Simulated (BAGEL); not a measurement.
**AlCl (aluminium monochloride) at RI-MP2/aug-cc-pVTZ (density fitting with qzvpp-jkfit)**

What is the energy change on altering one bond length of AlCl (aluminium monochloride) at RI-MP2/aug-cc-pVTZ (density fitting with qzvpp-jkfit)? 

Program for the calculation: BAGEL 1.2.2.

11 further runs of the same task are left out: 11 set aside as unsound or not needed.

### 1 The system as given

AlCl has 2 atoms, charge 0, and is taken as a singlet. SMILES: `[Al][Cl]`. Geometry: the measured bond length.

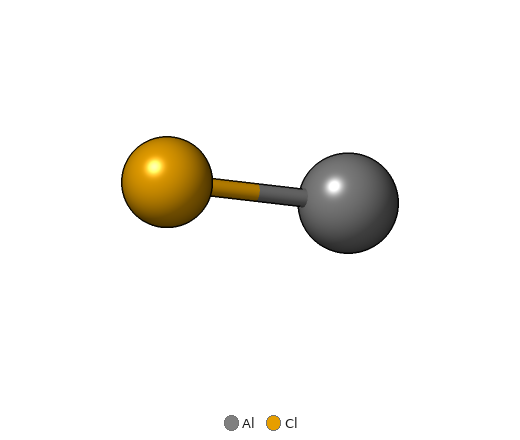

Viewed from a chosen angle; aluminium grey, chlorine amber.

### 2 The energy at RI-MP2/aug-cc-pVTZ (density fitting with qzvpp-jkfit)

mp2.json reads:

```json
{ "bagel" : [

{
  "title" : "molecule",
  "basis" : "aug-cc-pvtz.json",
  "df_basis" : "qzvpp-jkfit",
  "angstrom" : "true",
  "geometry" : [
    { "atom" : "Al", "xyz" : [    0.000000,    0.000000,    0.000000 ] },
    { "atom" : "Cl", "xyz" : [    0.000000,    0.000000,    2.130113 ] }
  ]
},
{
  "title" : "hf"
},
{
  "title" : "mp2",
  "ncore" : 10
}

]}
```

The basis set aug-cc-pVTZ is read from a file made from the Basis Set Exchange's data (not shown).

On the command line:

```
$ BAGEL_NUM_THREADS=1 BAGEL mp2.json > mp2.out
```

Standard output:

```text
* using 1 threads per process

  ===============================================================
  ===============================================================

  *** Geometry ***

  { "atom" : "Al", "xyz" : [      0.000000,      0.000000,      0.000000 ] },
  { "atom" : "Cl", "xyz" : [      0.000000,      0.000000,      4.025330 ] },

  Number of auxiliary basis functions:      256

  Since a DF basis is specified, we compute 2- and 3-index integrals:
    o Being stored without compression. Storage requirement is 0.020 GB

  Number of basis functions:      100
  Number of electrons      :       30

    * METHOD: MOLECULE                             0.08

  *** RHF ***

  === Nuclear Repulsion ===
    54.9023284483

      * DIIS with orbital gradients will be used.

  === RHF iteration (aug-cc-pvtz.json) ===
      0       -701.46457603          0.00771135           0.03
      1       -701.50345804          0.00362012           0.03
      2       -701.51054184          0.00066139           0.03
      3       -701.51107518          0.00013927           0.03
      4       -701.51109508          0.00004869           0.03
      5       -701.51109783          0.00001340           0.03
      6       -701.51109802          0.00000219           0.03
      7       -701.51109803          0.00000054           0.03
      8       -701.51109803          0.00000022           0.03
      9       -701.51109803          0.00000004           0.03
     10       -701.51109803          0.00000001           0.03
     11       -701.51109803          0.00000000           0.03
    * SCF iteration converged.

    * Permanent dipole moment:
           (    0.000000,     0.000000,     0.583394) a.u.

    * METHOD: HF                                   0.44

  *** RHF ***

  === Nuclear Repulsion ===
    54.9023284483

      * DIIS with orbital gradients will be used.

  === RHF iteration (aug-cc-pvtz.json) ===
      0       -701.51109803          0.00000000           0.02
    * SCF iteration converged.

    * Permanent dipole moment:
           (    0.000000,     0.000000,     0.583394) a.u.

  === DF-MP2 calculation ===

    * freezing 10 orbitals
    * 3-index integral transformation done
    * assembly done

      MP2 correlation energy:   -0.2462982145      0.01

      MP2 total energy:       -701.7573962406

    * METHOD: MP2                                  0.07

  ===============================================================
```

Wall time 0.74 s (1 thread of Arm Neoverse V2, shared host).

### 3 The distorted shape at the same level

mp2.json reads:

```json
{ "bagel" : [

{
  "title" : "molecule",
  "basis" : "aug-cc-pvtz.json",
  "df_basis" : "qzvpp-jkfit",
  "angstrom" : true,
  "geometry" : [
    { "atom" : "Al", "xyz" : [       0.000000,       0.000000,      -1.065087 ] },
    { "atom" : "Cl", "xyz" : [       0.000000,       0.000000,       2.130113 ] }
  ]
},

{
  "title" : "hf"
},

{
  "title" : "mp2",
  "ncore" : 10
}

]}
```

The basis set aug-cc-pVTZ is read from a file made from the Basis Set Exchange's data (not shown).

On the command line:

```
$ BAGEL_NUM_THREADS=1 BAGEL mp2.json > mp2.out
```

Standard output:

```text
* using 1 threads per process

  ===============================================================
  ===============================================================

  *** Geometry ***

  { "atom" : "Al", "xyz" : [      0.000000,      0.000000,     -2.012723 ] },
  { "atom" : "Cl", "xyz" : [      0.000000,      0.000000,      4.025330 ] },

  Number of auxiliary basis functions:      256

  Since a DF basis is specified, we compute 2- and 3-index integrals:
    o Being stored without compression. Storage requirement is 0.020 GB

  Number of basis functions:      100
  Number of electrons      :       30

    * METHOD: MOLECULE                             0.08

  *** RHF ***

  === Nuclear Repulsion ===
    36.6012029163

      * DIIS with orbital gradients will be used.

  === RHF iteration (aug-cc-pvtz.json) ===
      0       -701.35934395          0.00944949           0.03
      1       -701.42074905          0.00511729           0.03
      2       -701.43793426          0.00068300           0.03
      3       -701.43859172          0.00016767           0.03
      4       -701.43863864          0.00006909           0.03
      5       -701.43864643          0.00002479           0.03
      6       -701.43864763          0.00000528           0.03
      7       -701.43864768          0.00000075           0.03
      8       -701.43864768          0.00000034           0.03
      9       -701.43864768          0.00000008           0.03
     10       -701.43864768          0.00000002           0.03
     11       -701.43864768          0.00000001           0.03
    * SCF iteration converged.

    * Permanent dipole moment:
           (    0.000000,     0.000000,     3.847722) a.u.

    * METHOD: HF                                   0.44

  *** RHF ***

  === Nuclear Repulsion ===
    36.6012029163

      * DIIS with orbital gradients will be used.

  === RHF iteration (aug-cc-pvtz.json) ===
      0       -701.43864768          0.00000000           0.03
    * SCF iteration converged.

    * Permanent dipole moment:
           (    0.000000,     0.000000,     3.847721) a.u.

  === DF-MP2 calculation ===

    * freezing 10 orbitals
    * 3-index integral transformation done
    * assembly done

      MP2 correlation energy:   -0.2435550641      0.01

      MP2 total energy:       -701.6822027479

    * METHOD: MP2                                  0.07

  ===============================================================
```

It took 0.76 s on 1 thread of Arm Neoverse V2, shared host.

### 4 Summary of results

At RI-MP2/aug-cc-pVTZ (density fitting with qzvpp-jkfit), 10 core orbitals frozen:

```
                                                           quantity          value
                                          first shape: total energy  -701.75740 Eh
          first shape: correlation energy (10 core orbitals frozen)     -246.3 mEh
                                      distorted shape: total energy  -701.68220 Eh
      distorted shape: correlation energy (10 core orbitals frozen)     -243.6 mEh
energy change with the Al1–Cl2 bond stretched from 2.130 to 3.195 Å       2.046 eV
```

In words: With the Al1–Cl2 bond stretched from 2.130 to 3.195 Å the energy rises by 2.05 eV (197 kJ/mol). The first shape isn't relaxed at this level, so the change isn't measured from a minimum.
